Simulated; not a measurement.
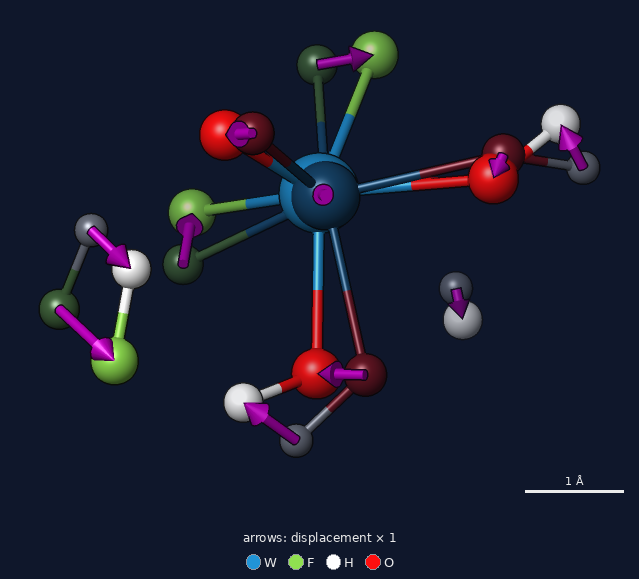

This is a relaxation of WH4O3F3 (multiplicity 2). The starting structure is drawn faded, the final one solid; purple arrows show the displacements, at their true length. The two geometries are superimposed by the best rigid fit.

The picture is a ball-and-stick view, seen from a free direction.

The run was meant to prepare an end point of a later path (reaction) calculation, from a guessed geometry; whether the relaxed structure still is that end point isn't judged here.

All numbers below come from an electronic-structure code, UKS PBE/def2-SVP. Settings: collinear spin; force threshold 0.03 eV/Å; at most 50 steps.

**What did the optimiser do to the structure, and how much energy did it gain?**

Over 17 accepted moves (20 points after the start) the energy falls by 0.372 eV. The largest force component goes from 0.97 to 0.024 eV/Å. The line search rejected the trial steps at points 11, 13, 16 of the run, counted from 0. The largest move after the best rigid fit is that of an F atom, 1.02 Å. Largest moves by element: F 1.02 Å, H 0.77 Å, O 0.58 Å, W 0.27 Å. Near-neighbour distances that change, for instance: F–W 3.145 → 3.353 Å, H–W 2.821 → 2.863 Å, O–W 1.908 → 1.873 Å, F–W 1.866 → 1.892 Å. Among the angles between lasting bonds that change: W–O–H 135.0° → 124.6°, F–W–O 89.2° → 82.5°, F–W–O 84.0° → 90.2°. Among other motions, groups turn about O–W by about 65°, O–W by about 60°. The run took 82 s on 4 threads of Arm Neoverse V2 (shared host), peak memory 0.25 GiB.
